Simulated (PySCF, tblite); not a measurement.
# C4H12GaNO: geometry, infrared bands and NMR shifts

Wanted: the infrared bands and NMR shifts of C4H12GaNO (`CCC[O][GaH][NH]C`), by calculation.

Programs: tblite 0.8.0 and PySCF 2.14.0, with density-fitted response routines of our own. Each step states its level of theory. These are calculated values for one molecule in the gas phase, unless marked as measured. Atoms count from 0, in the outputs and in this text.

### 1 The starting structure

19 atoms, charge 0, multiplicity 1; geometry from: force field or distance geometry start.

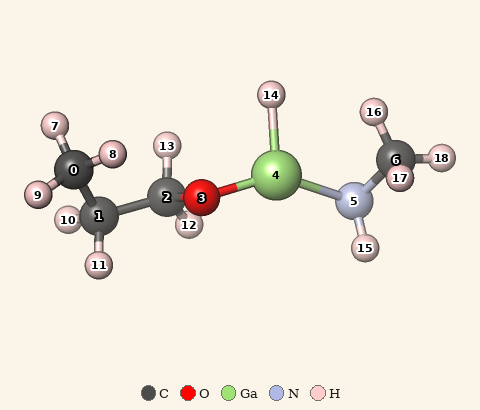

The starting geometry (carbon dark grey, oxygen red, gallium green, nitrogen light blue, hydrogen pink), atoms numbered.

### 2 Optimising the geometry with GFN2-xTB

The job: settings as JSON, then the geometry in Å.

```
{"job": {"kind": "relax", "xc": "GFN2-xTB", "basis": "xTB"}, "charge": 0, "multiplicity": 1}
C     -3.148800     0.289300     0.074700
C     -2.427400    -0.957000    -0.367900
C     -0.976300    -0.583800    -0.571700
O     -0.473300    -0.079400     0.620100
Ga     1.154100     0.304400     0.256800
N      2.994300    -0.522300    -0.350700
C      3.702200     0.642800     0.140500
H     -3.472300     0.940100    -0.750900
H     -2.479200     0.928600     0.717700
H     -3.995600    -0.012100     0.739600
H     -2.895600    -1.426800    -1.265600
H     -2.509100    -1.717900     0.474400
H     -0.359800    -1.384200    -0.991400
H     -0.920000     0.278900    -1.307300
H      1.046500     1.810100    -0.517700
H      3.181700    -1.308000     0.324700
H      3.226900     1.542400    -0.294900
H      3.598300     0.705000     1.258300
H      4.743500     0.559200    -0.181100
```

Command:

```bash
$ OMP_NUM_THREADS=1 python probes_run.py task.json out
```

One launch serves the whole session: the jobs run in the order shown.

Log:

```text
step      E/eV     max force
  0    -621.04561    2.345
  1    -621.34401    1.797
  2    -621.54512    1.305
  3    -621.68323    1.020
  4    -621.77944    1.077
  5    -621.86300    0.780
  6    -621.92638    0.584
  7    -621.97075    0.543
  8    -622.02856    0.852
  9    -622.08515    0.760
 10    -622.12567    0.521
 11    -622.15858    0.465
 12    -622.19525    0.602
 13    -622.23936    0.706
 14    -622.28770    0.611
 15    -622.32823    0.417
 16    -622.35724    0.362
 17    -622.38210    0.509
 18    -622.41394    0.645
 19    -622.43908    0.500
 20    -622.45891    0.374
 21    -622.47518    0.312
 22    -622.50617    0.543
 23    -622.53150    0.574
 24    -622.55947    0.361
 25    -622.57447    0.261
 26    -622.58545    0.268
 27    -622.59621    0.325
 28    -622.60465    0.247
 29    -622.60908    0.142
 30    -622.61224    0.149
 31    -622.61571    0.229
 32    -622.62028    0.285
 33    -622.62543    0.265
 34    -622.63041    0.212
 35    -622.63528    0.163
 36    -622.64061    0.229
 37    -622.64788    0.233
 38    -622.65650    0.275
 39    -622.66573    0.295
 40    -622.67531    0.306
 41    -622.68530    0.393
 42    -622.69353    0.319
 43    -622.69998    0.197
 44    -622.70521    0.174
 45    -622.71071    0.183
 46    -622.71485    0.176
 47    -622.72117    0.164
 48    -622.72689    0.166
 49    -622.73203    0.156
 50    -622.73573    0.172
 51    -622.74016    0.149
 52    -622.74409    0.139
 53    -622.74755    0.115
 54    -622.75053    0.138
 55    -622.75488    0.165
 56    -622.75943    0.208
 57    -622.76470    0.211
 58    -622.76955    0.128
 59    -622.77419    0.155
 60    -622.77941    0.183
 61    -622.78324    0.172
 62    -622.78609    0.233
 63    -622.78777    0.165
 64    -622.79030    0.111
 65    -622.79231    0.093
 66    -622.79550    0.110
 67    -622.79792    0.110
 68    -622.80098    0.125
 69    -622.80401    0.132
 70    -622.80777    0.149
 71    -622.81162    0.157
 72    -622.81584    0.170
 73    -622.82010    0.150
 74    -622.82362    0.141
 75    -622.82603    0.168
 76    -622.82953    0.119
 77    -622.83257    0.125
 78    -622.83504    0.111
 79    -622.83713    0.129
 80    -622.83922    0.110
 81    -622.84110    0.111
 82    -622.84313    0.138
 83    -622.84524    0.198
 84    -622.84797    0.218
 85    -622.85069    0.138
 86    -622.85329    0.123
 87    -622.85520    0.145
 88    -622.85721    0.215
 89    -622.85945    0.193
 90    -622.86173    0.101
 91    -622.86305    0.071
 92    -622.86374    0.078
 93    -622.86444    0.074
 94    -622.86543    0.072
 95    -622.86633    0.058
 96    -622.86721    0.071
 97    -622.86819    0.085
 98    -622.86923    0.069
 99    -622.87049    0.103
100    -622.87140    0.076
101    -622.87204    0.059
102    -622.87265    0.063
103    -622.87358    0.093
104    -622.87479    0.128
105    -622.87598    0.121
106    -622.87669    0.056
107    -622.87704    0.035
108    -622.87721    0.029
109    -622.87734    0.030
110    -622.87746    0.024
111    -622.87755    0.016
112    -622.87761    0.017
113    -622.87767    0.015
114    -622.87773    0.016
115    -622.87781    0.018
116    -622.87790    0.028
117    -622.87800    0.028
118    -622.87811    0.026
119    -622.87828    0.028
120    -622.87850    0.031
121    -622.87874    0.038
122    -622.87895    0.039
123    -622.87911    0.030
124    -622.87925    0.024
125    -622.87935    0.023
126    -622.87945    0.024
127    -622.87957    0.025
128    -622.87975    0.030
129    -622.87998    0.034
130    -622.88023    0.036
131    -622.88044    0.043
132    -622.88064    0.044
133    -622.88088    0.041
134    -622.88115    0.035
135    -622.88136    0.038
136    -622.88151    0.032
137    -622.88163    0.026
138    -622.88174    0.025
139    -622.88184    0.022
140    -622.88191    0.017
141    -622.88196    0.015
142    -622.88201    0.015
143    -622.88205    0.013
144    -622.88211    0.017
145    -622.88216    0.016
146    -622.88222    0.018
147    -622.88231    0.022
148    -622.88246    0.032
149    -622.88270    0.039
150    -622.88307    0.059
151    -622.88358    0.069
152    -622.88420    0.067
153    -622.88461    0.052
154    -622.88480    0.093
155    -622.88513    0.056
156    -622.88530    0.036
157    -622.88553    0.033
158    -622.88588    0.039
159    -622.88611    0.031
160    -622.88636    0.028
161    -622.88653    0.037
162    -622.88664    0.043
163    -622.88680    0.030
164    -622.88691    0.027
165    -622.88700    0.020
166    -622.88704    0.015
167    -622.88708    0.011
168    -622.88710    0.013
169    -622.88712    0.014
170    -622.88715    0.013
171    -622.88719    0.015
172    -622.88725    0.017
173    -622.88732    0.021
174    -622.88740    0.022
175    -622.88751    0.024
176    -622.88768    0.034
177    -622.88792    0.046
178    -622.88817    0.040
179    -622.88836    0.029
180    -622.88851    0.035
181    -622.88868    0.035
182    -622.88894    0.045
183    -622.88919    0.044
184    -622.88942    0.052
185    -622.88971    0.050
186    -622.89011    0.061
187    -622.89063    0.081
188    -622.89074    0.120
189    -622.89139    0.052
190    -622.89167    0.031
191    -622.89224    0.057
192    -622.89271    0.059
193    -622.89353    0.058
194    -622.89421    0.072
195    -622.89516    0.066
196    -622.89314    0.241
197    -622.89466    0.325
198    -622.89570    0.181
199    -622.89715    0.109
200    -622.89815    0.054
201    -622.89866    0.059
202    -622.89912    0.162
203    -622.89984    0.154
204    -622.90113    0.067
205    -622.90156    0.144
206    -622.90235    0.069
207    -622.90281    0.126
208    -622.90447    0.072
209    -622.90391    0.188
210    -622.90598    0.048
211    -622.90655    0.116
212    -622.90775    0.079
213    -622.90823    0.155
214    -622.90973    0.084
215    -622.91065    0.068
216    -622.91170    0.106
217    -622.91236    0.166
218    -622.91412    0.074
219    -622.91460    0.116
220    -622.91578    0.073
221    -622.91703    0.088
222    -622.91836    0.083
223    -622.91932    0.058
224    -622.92001    0.084
225    -622.92080    0.065
226    -622.92119    0.052
227    -622.92156    0.083
228    -622.92200    0.055
229    -622.92247    0.044
230    -622.92278    0.039
231    -622.92317    0.062
232    -622.92354    0.052
233    -622.92390    0.044
234    -622.92415    0.026
235    -622.92433    0.026
236    -622.92450    0.025
237    -622.92466    0.024
238    -622.92479    0.026
239    -622.92492    0.027
240    -622.92506    0.028
241    -622.92521    0.029
242    -622.92538    0.027
243    -622.92557    0.037
244    -622.92575    0.037
245    -622.92590    0.034
246    -622.92602    0.031
247    -622.92611    0.020
248    -622.92620    0.018
249    -622.92628    0.016
250    -622.92634    0.017
251    -622.92640    0.020
252    -622.92646    0.020
253    -622.92652    0.019
254    -622.92657    0.019
255    -622.92661    0.019
256    -622.92667    0.021
257    -622.92675    0.020
258    -622.92687    0.024
259    -622.92702    0.032
260    -622.92721    0.032
261    -622.92740    0.026
262    -622.92757    0.020
263    -622.92770    0.026
264    -622.92779    0.027
265    -622.92785    0.017
266    -622.92789    0.012
267    -622.92792    0.013
268    -622.92795    0.016
269    -622.92797    0.010
270    -622.92798    0.006
```

The steps of the relaxation: (not every step is listed)

```
step  energy from step 0 (eV)  largest force (eV/Å)
   0                   0.0000                2.3450
   1                  -0.2984                1.7971
   2                  -0.4995                1.3047
   3                  -0.6376                1.0198
   4                  -0.7338                1.0771
   5                  -0.8174                0.7802
   6                  -0.8808                0.5844
   7                  -0.9251                0.5426
   8                  -0.9829                0.8521
  33                  -1.5798                0.2654
  58                  -1.7239                0.1283
  83                  -1.7996                0.1976
 108                  -1.8316                0.0288
 133                  -1.8353                0.0406
 158                  -1.8403                0.0387
 183                  -1.8436                0.0443
 208                  -1.8589                0.0717
 233                  -1.8783                0.0444
 258                  -1.8813                0.0239
 265                  -1.8822                0.0171
 266                  -1.8823                0.0122
 267                  -1.8823                0.0130
 268                  -1.8823                0.0158
 269                  -1.8824                0.0101
 270                  -1.8824                0.0064
```

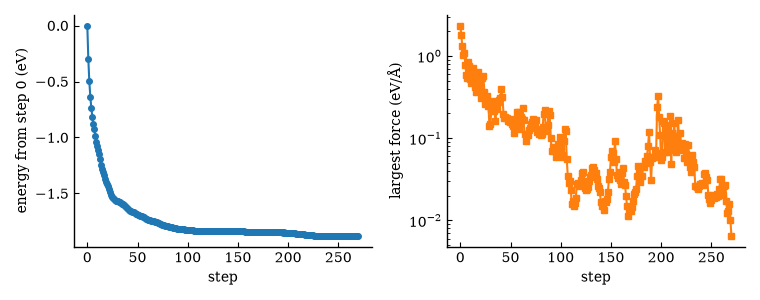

Energy and force, step by step.

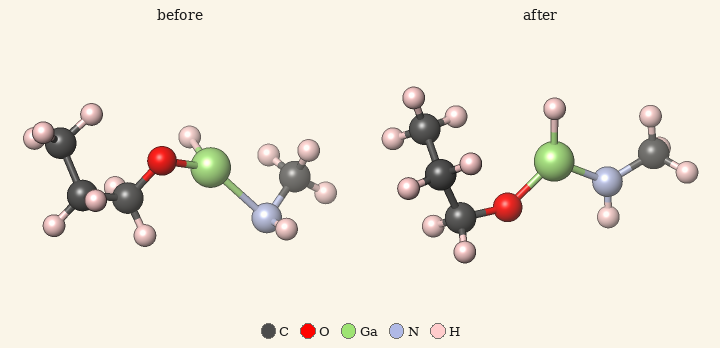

The geometry before (left) and after (right).

Distances of close pairs at the start and the end, largest changes first:

```
   bond  before (Å)  after (Å)  change (Å)
 Ga4–N5       2.107      1.820      -0.287
Ga4–H14       1.697      1.540      -0.156
 C1–H11       1.138      1.096      -0.042
 N5–H15       1.053      1.014      -0.039
 C2–H13       1.135      1.098      -0.037
  C0–H8       1.127      1.095      -0.032
  C0–H9       1.118      1.088      -0.030
 C6–H17       1.124      1.096      -0.029
```

The final coordinates are the input of the step that follows.

### 3 Vibrational analysis with GFN2-xTB

The job: settings as JSON, then the geometry in Å.

```
{"job": {"kind": "ir", "xc": "GFN2-xTB", "basis": "xTB"}, "charge": 0, "multiplicity": 1}
C     -2.634948     0.709000    -0.178222
C     -2.363974    -0.785655    -0.079219
C     -1.347826    -1.257050    -1.121707
O     -0.041731    -0.800076    -0.870242
Ga     0.890707     0.128865     0.259968
N      2.655598     0.152478    -0.182088
C      3.733641     0.803622     0.548883
H     -3.100238     0.950370    -1.131735
H     -1.697671     1.270357    -0.103096
H     -3.294334     1.033737     0.623534
H     -3.292921    -1.342269    -0.218602
H     -1.959955    -1.024408     0.911748
H     -1.325248    -2.354881    -1.134584
H     -1.651681    -0.905512    -2.116291
H      0.396222     0.863843     1.520249
H      2.993676    -0.381170    -0.975144
H      3.304509     1.340343     1.398430
H      4.460736     0.080236     0.934524
H      4.265634     1.527419    -0.078706
```

Log:

```text
mode    cm-1     km/mol
  1      27.9      0.10
  2      56.4      0.82
  3      73.0      8.97
  4      94.9      5.72
  5     112.1      1.15
  6     127.4     33.06
  7     171.6      5.44
  8     212.4      3.46
  9     225.7      5.34
 10     329.9    106.39
 11     339.4      4.02
 12     421.7      2.99
 13     444.4     41.81
 14     490.3      0.59
 15     536.8    140.28
 16     598.7     93.30
 17     810.7      0.53
 18     904.1      5.58
 19     926.2      6.36
 20    1013.6     68.84
 21    1019.6     68.81
 22    1092.9     62.42
 23    1103.4      0.04
 24    1106.6      4.89
 25    1127.1     83.67
 26    1137.5      3.24
 27    1228.7      1.47
 28    1255.1      2.68
 29    1285.3     31.00
 30    1331.3      9.57
 31    1337.1      2.75
 32    1404.9      3.83
 33    1414.7      4.87
 34    1461.9      1.38
 35    1477.3      3.52
 36    1479.7      4.11
 37    1483.8      2.71
 38    1492.1      0.73
 39    1497.7      5.23
 40    1708.0    300.08
 41    2876.8     52.83
 42    2895.7     51.20
 43    2899.8     65.41
 44    2921.2     67.92
 45    2923.5     89.69
 46    2936.6     52.20
 47    2960.3     27.42
 48    2979.2     64.01
 49    3030.6     38.43
 50    3033.7     29.82
 51    3354.7      3.22
```

Hardware: 1 thread of Arm Neoverse N1, shared host.

Which atoms move in the most intense modes:

```
cm⁻¹  km/mol                        atoms
 330   106.4           H14 46 %, H15 23 %
 537   140.3  N5 35 %, Ga4 24 %, H14 17 %
 599    93.3            H14 73 %, N5 19 %
1014    68.8           H15 33 %, H16 29 %
1020    68.8   H10 21 %, O3 20 %, H9 14 %
1127    83.7    C2 34 %, O3 24 %, C1 10 %
1708   300.1                     H14 98 %
2924    89.7           H18 48 %, H17 45 %
```

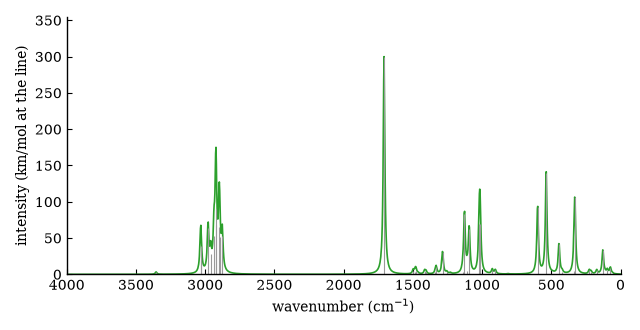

The infrared spectrum from these modes, unscaled. Lines are broadened to a width of 14 cm⁻¹ (Lorentzian).

### 4 NMR shieldings: PBE0/pcSseg-1

Same as in step 3 but for these lines:

```diff
@@ -1,2 +1,2 @@
-{"job": {"kind": "ir", "xc": "GFN2-xTB", "basis": "xTB"}, "charge": 0, "multiplicity": 1}
+{"job": {"kind": "nmr", "xc": "PBE0", "basis": "pcSseg-1"}, "charge": 0, "multiplicity": 1}
 C     -2.634948     0.709000    -0.178222
```

With the program's defaults for keys left out, this is: GIAO PBE0/pcSseg-1 NMR shielding, non-relativistic, gas phase.

Log:

```text
coarse grid: 68104 points
cycle   1  E = -2213.4706094407  dE =  3.282e-02  |g| = 1.256e+00  |ddm| = 3.823e+00
cycle   2  E = -2213.0272839957  dE =  4.433e-01  |g| = 1.978e+00  |ddm| = 2.049e+00
cycle   3  E = -2213.6513666569  dE = -6.241e-01  |g| = 3.229e-01  |ddm| = 1.609e+00
cycle   4  E = -2213.6693401240  dE = -1.797e-02  |g| = 9.974e-02  |ddm| = 2.661e-01
cycle   5  E = -2213.6706011299  dE = -1.261e-03  |g| = 3.240e-02  |ddm| = 8.239e-02
cycle   6  E = -2213.6708154888  dE = -2.144e-04  |g| = 9.593e-03  |ddm| = 2.752e-02
cycle   7  E = -2213.6708332202  dE = -1.773e-05  |g| = 1.661e-03  |ddm| = 7.274e-03
cycle   8  E = -2213.6708337218  dE = -5.016e-07  |g| = 5.715e-04  |ddm| = 1.689e-03
final grid: 144792 points
cycle   9  E = -2213.6708859534  dE = -3.280e-08  |g| = 7.446e-04  |ddm| = 1.851e-03
cycle  10  E = -2213.6708858408  dE =  1.126e-07  |g| = 1.028e-03  |ddm| = 1.280e-03
cycle  11  E = -2213.6708860792  dE = -2.384e-07  |g| = 1.489e-04  |ddm| = 7.806e-04
cycle  12  E = -2213.6708860836  dE = -4.358e-09  |g| = 8.492e-06  |ddm| = 9.368e-05
cycle  13  E = -2213.6708860836  dE = -5.457e-12  |g| = 7.134e-06  |ddm| = 1.244e-05
converged SCF energy = -2213.6708860836

GIAO shielding tensors (ppm)
atom      isotropic    diamagn.    paramagn.     s11        s22        s33       span
  0 C      172.854     248.788     -75.933    158.047    175.710    184.806     26.759
  1 C      154.395     251.536     -97.141    141.086    152.636    169.464     28.379
  2 C      112.512     239.404    -126.892     88.010    100.008    149.517     61.507
  3 O      258.292     405.383    -147.091    153.578    276.397    344.901    191.323
  4 Ga    1423.479    2645.682   -1222.203   1270.144   1457.451   1542.842    272.699
  5 N      204.346     327.977    -123.630    139.070    216.372    257.597    118.527
  6 C      151.347     239.241     -87.894    124.956    144.189    184.897     59.941
  7 H       30.941      29.762       1.178     27.143     27.879     37.800     10.657
  8 H       30.148      32.890      -2.742     24.438     31.178     34.829     10.391
  9 H       30.558      29.197       1.361     26.339     27.645     37.690     11.351
 10 H       30.119      29.346       0.772     25.141     28.498     36.718     11.577
 11 H       30.074      32.904      -2.830     27.157     29.024     34.041      6.884
 12 H       27.159      29.220      -2.060     21.417     27.104     32.957     11.540
 13 H       27.658      29.855      -2.198     22.665     26.814     33.494     10.829
 14 H       26.271      30.956      -4.684     19.799     22.210     36.805     17.006
 15 H       29.918      34.863      -4.945     21.162     29.065     39.526     18.364
 16 H       28.685      28.392       0.293     24.124     27.652     34.280     10.156
 17 H       28.547      25.930       2.617     23.030     26.302     36.311     13.281
 18 H       28.521      26.106       2.415     23.038     26.306     36.220     13.182
```

Wall time 86 s (1 thread of Arm Neoverse N1, shared host); peak memory 1 GiB.

The references, computed at this level on geometries of the same kind, shield at (ppm): ¹H TMS 31.72, ¹³C TMS 186.9, ¹⁵N NH3 267.7, ¹⁷O H2O 336.1. Their shielding less the atom's gives the shift. The references are single molecules in the gas phase, so shifts against H2O, NH3, PH3, H3PO4 or CFCl3 are not on the usual liquid scales and can be off by tens of ppm. Atoms listed in one row are averaged.

```
        atoms                              environment  σ (ppm)  δ (ppm)
           C2                      sp3 CH2 bonded to O    112.5     74.4
           C6                methyl carbon bonded to N    151.3     35.6
           C1                                  sp3 CH2    154.4     32.5
           C0                            methyl carbon    172.9     14.1
          H14          hydrogen on a Ga bonded to N, O    26.27     5.45
     H12, H13       hydrogen on an sp3 CH2 bonded to O    27.41     4.31
H16, H17, H18  hydrogen on a methyl carbon bonded to N    28.58     3.13
          H15   hydrogen on a nitrogen bonded to C, Ga    29.92     1.80
     H10, H11                   hydrogen on an sp3 CH2    30.10     1.62
   H7, H8, H9              hydrogen on a methyl carbon    30.55     1.17
           O3                   oxygen bonded to C, Ga    258.3     77.8
          Ga4                     Ga bonded to N, O, H     1423        –
           N5              nitrogen bonded to C, Ga, H    204.3     63.4
```

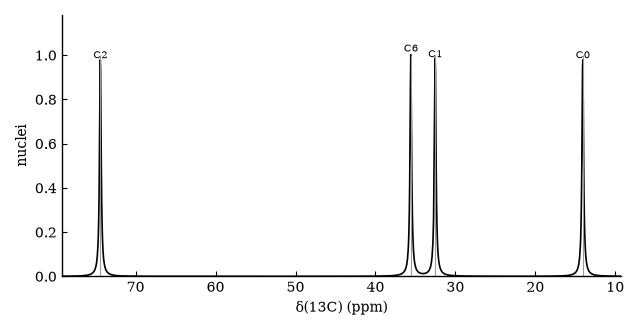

¹³C lines at the computed shifts, without couplings. Lines are broadened to a width of 0.24 ppm (Lorentzian).

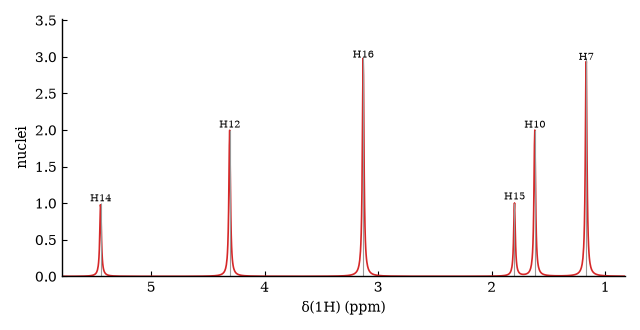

¹H lines at the computed shifts, without couplings. Lines are broadened to a width of 0.02 ppm (Lorentzian).

The run also stored atomic charges by several schemes (e):

```
atoms  Mulliken    IAO  Hirshfeld  ESP fit
   C0     -0.29  -0.41      -0.12    -0.29
   C1     -0.33  -0.26      -0.07     0.14
   C2      0.16  -0.03       0.00     0.15
   O3     -0.76  -0.61      -0.29    -0.60
  Ga4      0.84   0.79       0.49     0.88
   N5     -0.78  -0.62      -0.28    -0.83
   C6     -0.06  -0.28      -0.08     0.07
```

IAO charges:

C0 -0.41; C1 -0.26; C2 -0.03; O3 -0.61; Ga4 0.79; N5 -0.62; C6 -0.28; H7 0.14; H8 0.13; H9 0.14; H10 0.14; H11 0.13; H12 0.13; H13 0.13; H14 -0.16; H15 0.25; H16 0.14; H17 0.13; H18 0.13

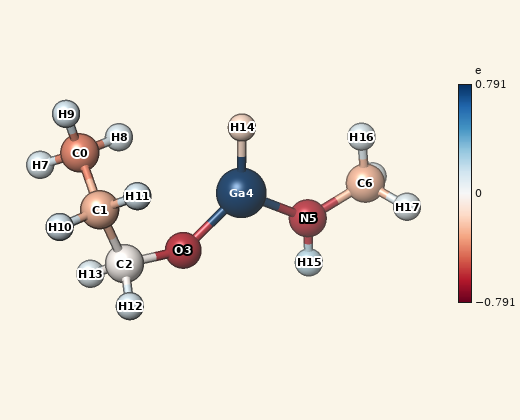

IAO charges, as colours on the atoms.

Mayer bond orders: C0–C1 1.04, C1–C2 1.03, C2–O3 0.91, O3–Ga4 0.83, Ga4–N5 0.98, N5–C6 0.97.

Orbitals, density, ELF and potential are computed afterwards from the orbital file.

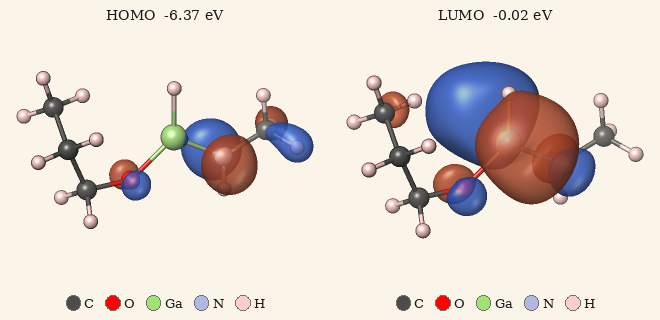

Frontier orbitals at PBE0/pcSseg-1; each surface holds 70 % of the orbital's density, blue and red mark the sign.

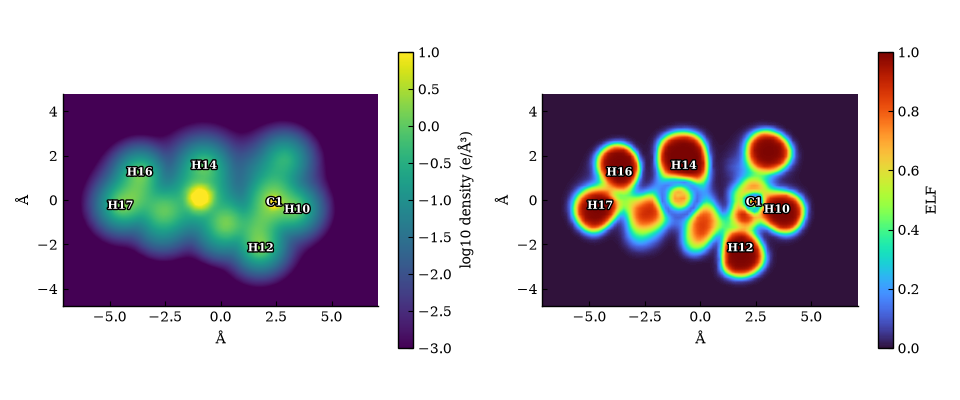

Density (left) and ELF (right) in a plane through or near 6 of the atoms.

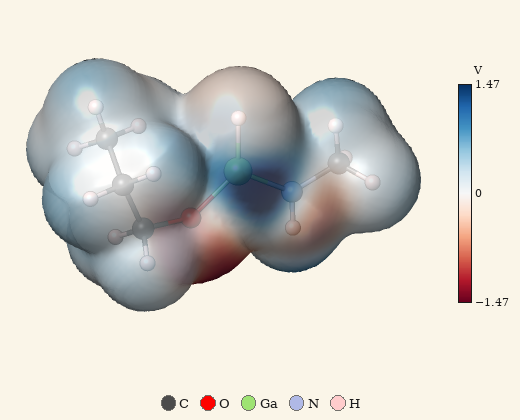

The potential that a unit positive charge feels on the 0.002 e/bohr³ surface, from -1.40 V near O3 to 1.47 V near Ga4.

### 5 Outcome

| quantity | value |
| --- | --- |
| strongest single infrared mode (GFN2-xTB) | 1708 cm⁻¹, 300 km/mol |
| zero-point energy (GFN2-xTB) | 96.0 kcal/mol |
| ¹³C shifts against TMS (PBE0/pcSseg-1) | 74.4, 35.6, 32.5, 14.1 ppm |
| ¹H shifts against TMS (PBE0/pcSseg-1, means over atoms taken as alike) | 5.45, 4.31, 3.13, 1.80, 1.62, 1.17 ppm |
| ¹⁷O shifts against H2O (PBE0/pcSseg-1) | 77.8 ppm |
| ¹⁵N shifts against NH3 (PBE0/pcSseg-1) | 63.4 ppm |
| shieldings of Ga (PBE0/pcSseg-1) | Ga4 1423.5 ppm |
| surface potential, least and greatest | -1.40 V and 1.47 V |

In words: The optimisation took 270 steps and gained 1.882 eV; among the close pairs (by a distance rule), Ga4–N5 changed most, from 2.107 to 1.820 Å. No mode is imaginary among the 51: a minimum at this level. The strongest single mode, at 1708 cm⁻¹, moves mainly H14. Unscaled tight-binding wavenumbers are off by several per cent, some by more. Its intensities can rank the bands wrongly. C2 (sp3 CH2 bonded to O) lies farthest downfield among carbon, at 74.4 ppm; deshielded by the electronegative neighbour. At PBE0/pcSseg-1: The largest span, 273 ppm, is at Ga4, where the paramagnetic term is -1222 ppm. Spin-orbit coupling is left out, which matters for shieldings and couplings at and beside the heavy atoms.
